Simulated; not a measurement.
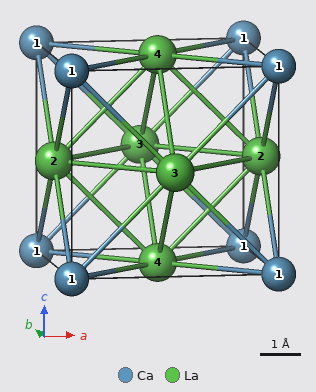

Starting structure of crystalline CaLa3 (a generated structure, set up in Pm-3m). A ball-and-stick model of the cell of the calculation, seen from a free direction.

Level of theory: DFT PBE, scalar-relativistic, plane waves, PAW.

The input:
```yaml
crystal:
  lattice:
    - [5.3319054472, 0.0, 0.0]
    - [0.0, 5.3319054472, 0.0]
    - [0.0, 0.0, 5.3319054472]
  atoms:
    - { symbol: Ca, position: [0.0, 0.0, 0.0] }
    - { symbol: La, position: [0.0, 0.5, 0.5] }
    - { symbol: La, position: [0.5, 0.0, 0.5] }
    - { symbol: La, position: [0.5, 0.5, 0.0] }
basis:
  ecutwfc: 420
kpoints:
  mp_grid: { grid: [10, 10, 10] }
hamiltonian:
  xc: pbe
scf:
  occupations: { method: fermi_dirac, width: 0.15 }
output:
  forces: true
  stress: true
  eigenvalues: true
relax:
  adjacent_minimum: "off"
  f_tol: 0.001
  max_steps: 60
  cell: { stress_tol: 0.01 }
```

Launched with:
```bash
dft run input.yaml --threads 1 --pin off --max-ram 2560MiB --backend cpu --events-out ev --progress --plain --runs-dir out
```

Question: What does the optimiser find from here?

Answer: No atom moves by more than 0.005 Å relative to the cell. The volume changes by +1.3 %, with a = b = c 5.332 → 5.356 Å (+0.4 %). Among the contacts that change: La2–La3 3.770 → 3.787 Å, Ca1–La2 3.770 → 3.787 Å. The space group stays Pm-3m (No. 221). Over 2 accepted moves (3 points after the start) the energy falls by 0.5 meV per atom. All forces vanish by symmetry, so only the cell relaxes. The pressure goes from 0.31 to 0.00 GPa. The SCF was repeated once at an unchanged geometry on a basis and grid sized afresh for the cell, which shifted the energy by less than 0.05 meV per atom at most. Cost: 67 s on 1 thread of Arm Neoverse V2, on a shared host, peak memory 0.52 GiB.

Step by step:

| step | E − E(0), meV/atom | pressure, GPa | volume, Å³/atom | note |
| --- | --- | --- | --- | --- |
| 0 | 0.00 | 0.31 | 37.895 |  |
| 1 | -0.43 | 0.10 | 38.238 |  |
| 2 | -0.48 | 0.00 | 38.402 |  |
| 3 | -0.49 | 0.00 | 38.402 | same geometry, new basis |

Final geometry:

```
Ca La
1.0
     5.35554    0.00000    0.00000
     0.00000    5.35554    0.00000
     0.00000    0.00000    5.35554
Ca La
1 3
Cartesian
  0.0000 0.0000 0.0000
  0.0000 2.6778 2.6778
  2.6778 0.0000 2.6778
  2.6778 2.6778 0.0000
```
